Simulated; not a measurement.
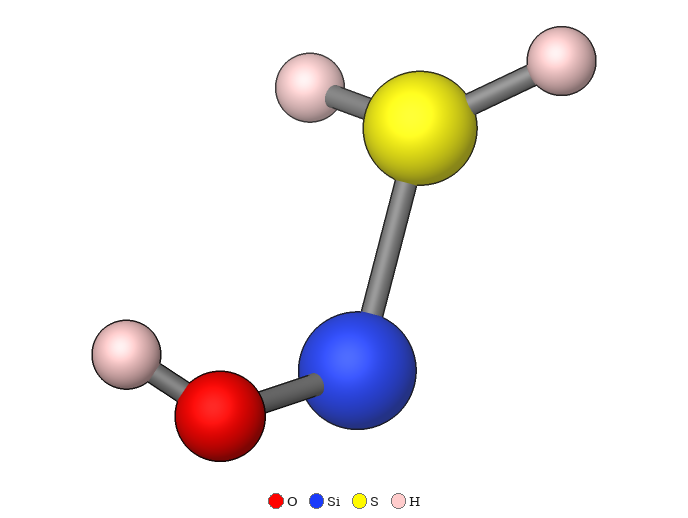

The structure as it stands in the input.

The calculation was set up as follows.

```yaml
crystal:
  periodic: [false, false, false]
  atoms:
    - {symbol: O, position_ang: [-0.850170, -0.428609, -1.211764]}
    - {symbol: Si, position_ang: [-0.102667, 0.666582, -0.232914]}
    - {symbol: S, position_ang: [1.218252, -0.172978, 1.229096]}
    - {symbol: H, position_ang: [-1.285284, -1.175026, -0.795084]}
    - {symbol: H, position_ang: [2.552637, 0.033458, 1.391584]}
    - {symbol: H, position_ang: [0.269208, -0.355416, 2.161926]}
basis:
  gaussian: {orbitals: def2-SVP}
magnetization: {spin_polarized: true, initial_magnetization: 1}
hamiltonian: {xc: pbe, dispersion: d4}
relax: {f_tol: 0.03, max_steps: 250}
```

It was started with:

```sh
dft run in.yaml --threads 2 --pin off --events-out ev --progress --plain --max-ram 4352MiB
```

Output (its end):

```
718 factors; their error is unknown
mean field -20789.34639422 eV, -763.9943884623 hartree, gradient 2.2e-5 eV, S^2 0.754268; 1 other end points of the search recorded, 0 dependent functions left out
the calculation of the forces begins
reference -20789.34642618 eV, -763.9943896368 hartree; 21, 20 occupied and 44, 45 virtual orbitals, 718 factors
Total energy: -20789.46309687 eV, -763.9986772059 hartree
Atom 0 at    -0.639466    -0.433999    -1.394945 Å, force    -0.012365    -0.001150     0.012182 eV/Å
Atom 1 at    -0.626857     0.735023    -0.151536 Å, force    -0.001541    -0.011705    -0.012100 eV/Å
Atom 2 at     1.122095    -0.667161     1.532356 Å, force     0.014404     0.028727     0.020880 eV/Å
Atom 3 at    -1.312198    -1.134153    -1.294264 Å, force     0.012985     0.013046    -0.001203 eV/Å
Atom 4 at     2.343122    -0.109142     1.268529 Å, force    -0.017774    -0.009893     0.003198 eV/Å
Atom 5 at     0.915279     0.177441     2.582704 Å, force     0.004290    -0.019025    -0.022958 eV/Å
Dipole moment:     0.255457    -0.236905     0.469439 e Å
```

Run time: the run behind this (6 atoms in its input) took 27 s on 2 threads of Arm Neoverse V1. The host was shared, and the program was a development build.
